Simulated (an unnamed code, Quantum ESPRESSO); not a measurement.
# Tuning the work function of Ir(111), part 3 of 7

Wanted: work-function changes of Ir(111) along a row of adsorbates.

Quantum ESPRESSO 7.5; plane-wave DFT, LDA, GBRV ultrasoft pseudopotentials; geometry by the unnamed code with PAW datasets.

So far. Step 3 (Ground state, clean face): The run needed 27 iterations to bring the estimated error under 1e-07 Ry; the largest force on any atom, held or free, is 0.83 eV/Å. Step 3 (Ground state, clean face): Inside the slab this potential holds the local part of the pseudopotentials, which can be repulsive at the nuclei; only its value in the vacuum has a meaning of its own.

**4. Projections on atomic orbitals, clean face**

projwfc.x splits the states by atom and orbital; the spilling says how much the atomic basis misses.

File clean.pdos.in:

```
&projwfc
  prefix = 'clean.esm'
  outdir = './out'
  filpdos = 'clean.pdos'
  Emin = -13.889
  Emax = -1.889
  DeltaE = 0.1
  ngauss = 0
  degauss = 0.01
/
```

Launch:

```bash
$ OMP_NUM_THREADS=1 mpirun -n 4 projwfc.x -in clean.pdos.in > clean.pdos.out
```

Numbers of over 12 decimals in the logs are rounded to 6 here.

The log of the run:

```text
[banner, memory and clock lines left out]
Program PROJWFC v.7.5 starts

          URL

     ./out/clean.esm.save/

     IMPORTANT: XC functional enforced from input :
     Exchange-correlation= PZ
                           (   1   1   0   0   0   0   0)
     Any further DFT definition will be discarded
     Please, verify this is what you really want

     negative rho (up, down):  1.569E+00 0.000E+00

     Gaussian broadening (read from input): ngauss,degauss=   0    0.010000

     Calling projwave ....
     one sub-group per band group will be used

     linear algebra parallelized on   4 procs

  Problem Sizes
  natomwfc =           60
  nx       =           30
  nbnd     =           46
  nkstot   =           19
  npwx     =         1163
  nkb      =          105

     Atomic states used for projection
     (read from pseudopotential files):

     state #   1: atom   1 (Ir ), wfc  1 (l=1 m= 1)
     state #   2: atom   1 (Ir ), wfc  1 (l=1 m= 2)
     state #   3: atom   1 (Ir ), wfc  1 (l=1 m= 3)
     state #   4: atom   1 (Ir ), wfc  2 (l=2 m= 1)
     state #   5: atom   1 (Ir ), wfc  2 (l=2 m= 2)
     state #   6: atom   1 (Ir ), wfc  2 (l=2 m= 3)
     state #   7: atom   1 (Ir ), wfc  2 (l=2 m= 4)
     state #   8: atom   1 (Ir ), wfc  2 (l=2 m= 5)
     state #   9: atom   1 (Ir ), wfc  3 (l=0 m= 1)
     state #  10: atom   1 (Ir ), wfc  4 (l=1 m= 1)
     state #  11: atom   1 (Ir ), wfc  4 (l=1 m= 2)
     state #  12: atom   1 (Ir ), wfc  4 (l=1 m= 3)
     state #  13: atom   2 (Ir ), wfc  1 (l=1 m= 1)
     state #  14: atom   2 (Ir ), wfc  1 (l=1 m= 2)
     state #  15: atom   2 (Ir ), wfc  1 (l=1 m= 3)
     state #  16: atom   2 (Ir ), wfc  2 (l=2 m= 1)
     state #  17: atom   2 (Ir ), wfc  2 (l=2 m= 2)
     state #  18: atom   2 (Ir ), wfc  2 (l=2 m= 3)
     state #  19: atom   2 (Ir ), wfc  2 (l=2 m= 4)
     state #  20: atom   2 (Ir ), wfc  2 (l=2 m= 5)
     state #  21: atom   2 (Ir ), wfc  3 (l=0 m= 1)
     state #  22: atom   2 (Ir ), wfc  4 (l=1 m= 1)
     state #  23: atom   2 (Ir ), wfc  4 (l=1 m= 2)
     state #  24: atom   2 (Ir ), wfc  4 (l=1 m= 3)
     state #  25: atom   3 (Ir ), wfc  1 (l=1 m= 1)
     state #  26: atom   3 (Ir ), wfc  1 (l=1 m= 2)
     state #  27: atom   3 (Ir ), wfc  1 (l=1 m= 3)
     state #  28: atom   3 (Ir ), wfc  2 (l=2 m= 1)
     state #  29: atom   3 (Ir ), wfc  2 (l=2 m= 2)
     state #  30: atom   3 (Ir ), wfc  2 (l=2 m= 3)
     state #  31: atom   3 (Ir ), wfc  2 (l=2 m= 4)
     state #  32: atom   3 (Ir ), wfc  2 (l=2 m= 5)
     state #  33: atom   3 (Ir ), wfc  3 (l=0 m= 1)
     state #  34: atom   3 (Ir ), wfc  4 (l=1 m= 1)
     state #  35: atom   3 (Ir ), wfc  4 (l=1 m= 2)
     state #  36: atom   3 (Ir ), wfc  4 (l=1 m= 3)
     state #  37: atom   4 (Ir ), wfc  1 (l=1 m= 1)
     state #  38: atom   4 (Ir ), wfc  1 (l=1 m= 2)
     state #  39: atom   4 (Ir ), wfc  1 (l=1 m= 3)
     state #  40: atom   4 (Ir ), wfc  2 (l=2 m= 1)
     state #  41: atom   4 (Ir ), wfc  2 (l=2 m= 2)
     state #  42: atom   4 (Ir ), wfc  2 (l=2 m= 3)
     state #  43: atom   4 (Ir ), wfc  2 (l=2 m= 4)
     state #  44: atom   4 (Ir ), wfc  2 (l=2 m= 5)
     state #  45: atom   4 (Ir ), wfc  3 (l=0 m= 1)
     state #  46: atom   4 (Ir ), wfc  4 (l=1 m= 1)
     state #  47: atom   4 (Ir ), wfc  4 (l=1 m= 2)
     state #  48: atom   4 (Ir ), wfc  4 (l=1 m= 3)
     state #  49: atom   5 (Ir ), wfc  1 (l=1 m= 1)
     state #  50: atom   5 (Ir ), wfc  1 (l=1 m= 2)
     state #  51: atom   5 (Ir ), wfc  1 (l=1 m= 3)
     state #  52: atom   5 (Ir ), wfc  2 (l=2 m= 1)
     state #  53: atom   5 (Ir ), wfc  2 (l=2 m= 2)
     state #  54: atom   5 (Ir ), wfc  2 (l=2 m= 3)
     state #  55: atom   5 (Ir ), wfc  2 (l=2 m= 4)
     state #  56: atom   5 (Ir ), wfc  2 (l=2 m= 5)
     state #  57: atom   5 (Ir ), wfc  3 (l=0 m= 1)
     state #  58: atom   5 (Ir ), wfc  4 (l=1 m= 1)
     state #  59: atom   5 (Ir ), wfc  4 (l=1 m= 2)
     state #  60: atom   5 (Ir ), wfc  4 (l=1 m= 3)

[... projections of each state ...]
Lowdin Charges:

     Atom #   1: total charge =  14.9968, s =  0.4270,
     Atom #   1: total charge =  14.9968, p =  6.9338, pz=  2.2194, px=  2.3572, py=  2.3572,
     Atom #   1: total charge =  14.9968, d =  7.6361, dz2=  1.5093, dxz=  1.5962, dyz=  1.5962, dx2-y2=  1.4672, dxy=  1.4672,
     Atom #   2: total charge =  14.9776, s =  0.3356,
     Atom #   2: total charge =  14.9776, p =  7.0328, pz=  2.3539, px=  2.3394, py=  2.3394,
     Atom #   2: total charge =  14.9776, d =  7.6092, dz2=  1.4733, dxz=  1.5527, dyz=  1.5527, dx2-y2=  1.5152, dxy=  1.5152,
     Atom #   3: total charge =  14.9845, s =  0.3366,
     Atom #   3: total charge =  14.9845, p =  7.0310, pz=  2.3412, px=  2.3449, py=  2.3449,
     Atom #   3: total charge =  14.9845, d =  7.6169, dz2=  1.4463, dxz=  1.5589, dyz=  1.5589, dx2-y2=  1.5265, dxy=  1.5265,
     Atom #   4: total charge =  14.9795, s =  0.3359,
     Atom #   4: total charge =  14.9795, p =  7.0328, pz=  2.3534, px=  2.3397, py=  2.3397,
     Atom #   4: total charge =  14.9795, d =  7.6108, dz2=  1.4747, dxz=  1.5541, dyz=  1.5541, dx2-y2=  1.5140, dxy=  1.5140,
     Atom #   5: total charge =  14.9953, s =  0.4257,
     Atom #   5: total charge =  14.9953, p =  6.9353, pz=  2.2212, px=  2.3570, py=  2.3570,
     Atom #   5: total charge =  14.9953, d =  7.6342, dz2=  1.5080, dxz=  1.5932, dyz=  1.5932, dx2-y2=  1.4698, dxy=  1.4698,
     Spilling Parameter:   0.0009

Note: The following floating-point exceptions are signalling: IEEE_DIVIDE_BY_ZERO IEEE_UNDERFLOW_FLAG
Note: The following floating-point exceptions are signalling: IEEE_DIVIDE_BY_ZERO IEEE_UNDERFLOW_FLAG
Note: The following floating-point exceptions are signalling: IEEE_DIVIDE_BY_ZERO IEEE_UNDERFLOW_FLAG
Note: The following floating-point exceptions are signalling: IEEE_DIVIDE_BY_ZERO IEEE_UNDERFLOW_FLAG
```

Hardware: 4 MPI ranks of Arm Neoverse V2, shared host.

Read from the output:

```
spilling of the projection : 9.00e-4
```

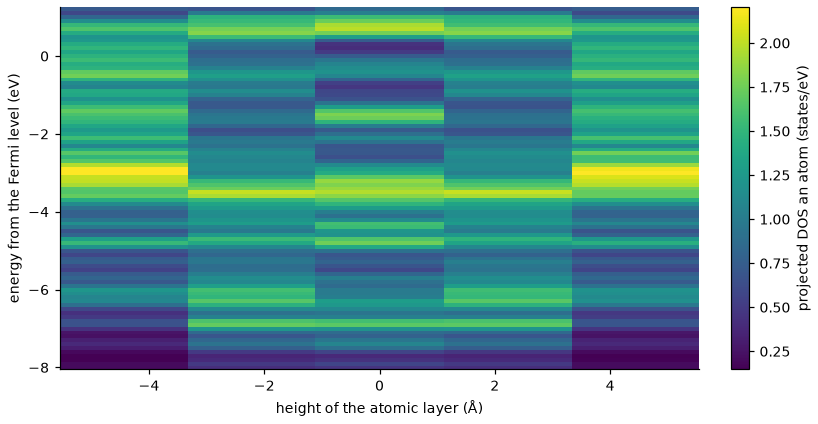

Projected DOS an atom over height of the atomic layer and energy from the Fermi level. Columns are the atomic layers from the bottom up.

The atomic orbitals miss 0.1 % of the occupied states; for empty states the projections can miss much more.

**5. Geometry from the unnamed code, Ag overlayer**

Level of this step: plane-wave DFT, PBE, unnamed-code PAW (unnamed code).

System of this step: Ir(111), 5 layers, one monolayer of Ag on fcc sites. The cell holds 6 atoms: 5 Ir and 1 Ag. Its edges and angles: a = 2.715 Å, b = 2.715 Å, c = 27.868 Å, α = 90.0°, β = 90.0°, γ = 60.0°. It derives from Ir. Vacuum lies along c.

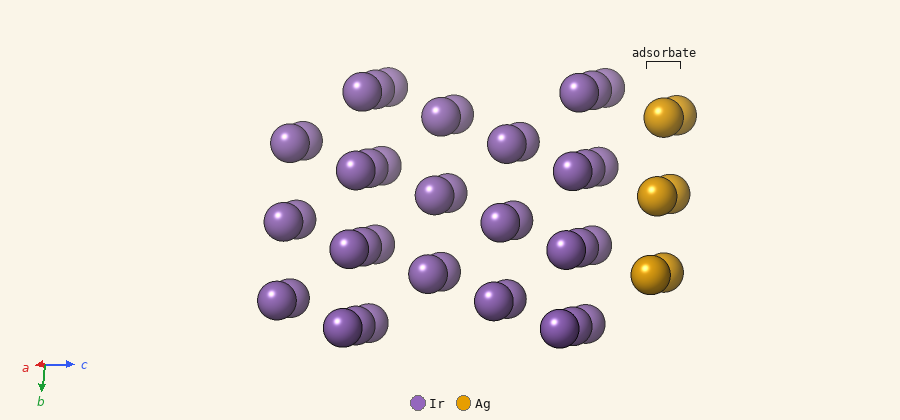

The cell of this step (iridium purple, silver orange). 2×3×1 cells are drawn. Some periodic images of atoms are drawn too.

File input.yaml:

```yaml
crystal:
  lattice:
    - [2.7152900398, 0.0, 0.0]
    - [1.3576450199, 2.3515101531, 0.0]
    - [0.0, 0.0, 27.8681001348]
  atoms:
    - { symbol: Ir, position: [0.6666666667, 0.6666666667, 0.2978315694] }
    - { symbol: Ir, position: [0.0, 0.0, 0.3773857917] }
    - { symbol: Ir, position: [0.3333333333, 0.3333333333, 0.4569400141] }
    - { symbol: Ir, position: [0.6666666667, 0.6666666667, 0.5364942364] }
    - { symbol: Ir, position: [0.0, 0.0, 0.6160484587] }
    - { symbol: Ag, position: [0.3333333333, 0.3333333333, 0.7018838842] }
kpoints:
  mp_grid: { grid: [12, 12, 1] }
hamiltonian:
  xc: pbe
scf:
  occupations: { method: fermi_dirac, width: 0.1 }
  convergence: { dr2_threshold: 1.0e-08 }
efield:
  axis: 3
  dipole_correction: true
  ramp_position: 0.97
  ramp_width: 0.04
relax:
  f_tol: 0.01
  constraints: [{ sites: [0, 1, 2] }]
output:
  write_potential: true
  write_density: true
  volumetric_format: npy
```

Launch:

```bash
$ dft run input.yaml --threads 4 --pin off --max-ram 8192MiB --backend cpu --events-out ev --progress --plain --runs-dir out
```

The log of the run:

```text
[...]
Crystal: 6 atoms, lattice volume = 177.939 Å³
Basis set: ecut = 420 eV, 3519 PW (Γ), exchange–correlation on 40×40×384 points (8 copies of the dense FFT grid, shifted against one another)
Bands: 63, of which v1, the nominal top of the filled ones, is band 52 counted from 1 (51 counted from 0)
Symmetry: 6 space group operations
[...]
atoms:
    - { symbol: Ir, position: [0.666667, 0.666667, 0.2978315694] }
    - { symbol: Ir, position: [0.0, 0.0, 0.377386] }
    - { symbol: Ir, position: [0.333333, 0.333333, 0.4569400141] }
    - { symbol: Ir, position: [0.666667, 0.666667, 0.537691] }
    - { symbol: Ir, position: [9.378503395738258e-19, 0, 0.616761] }
    - { symbol: Ag, position: [0.333333, 0.333333, 0.705656] }
[key lines of the parts left out:]
SCF converged after 7 iterations
Free energy (F): -67265.512722 eV
Fermi energy:    9.221685 eV
Dipole field:    D = 0.023512 V/Å  (p = 0.023121 e·Å, saw-weighted, corrected)
Work function:   Φ+ = 4.8763 eV   Φ− = 5.5315 eV
```

Wall time 20 s (4 threads); peak memory 0.6 GiB; 78 s of CPU time.

Relaxation path:

| step | energy less that of the first step (eV) | largest force component (eV/Å) |
| --- | --- | --- |
| 1 | 0.0000 | 0.4043 |
| 2 | -0.0082 | 0.2634 |
| 3 | -0.0191 | 0.0741 |
| 4 | -0.0198 | 0.0049 |

The atoms that moved most (Å):

| atom | dx | dy | dz | length |
| --- | --- | --- | --- | --- |
| Ag6 | 0.000 | 0.000 | 0.105 | 0.105 |
| Ir4 | 0.000 | 0.000 | 0.033 | 0.033 |
| Ir5 | 0.000 | 0.000 | 0.020 | 0.020 |

The relaxation lowers the energy by 3 meV an atom. Held were the atoms numbered 1, 2 and 3; the forces quoted are those on the free ones.

Read from the output:

- free energy: -67265.5127 eV
- energy at zero smearing: -67265.4193 eV
- smearing term TS: 0.1868 eV
- Fermi energy: 9.222 eV
- work function of the upper face: 4.876 eV
- work function of the lower face: 5.531 eV
- dipole along the normal: 0.02312 e·Å

(Continued in part 4 of 7.)

[Logs are printed without paths, hosts, clocks, repeated set-up lines and the standing remarks that a program may print on its own settings, such as how far it seeks lower states.]

[Hosts, paths, dates, database ids (printed as entryN), source tags and the programs' standing remarks are cut or masked in the printed files.]

[Maps of the electrostatic potential energy from the unnamed code leave out the sawtooth potential of an applied field or a dipole correction, so their vacuum need not be flat; planar profiles and work functions include it.]
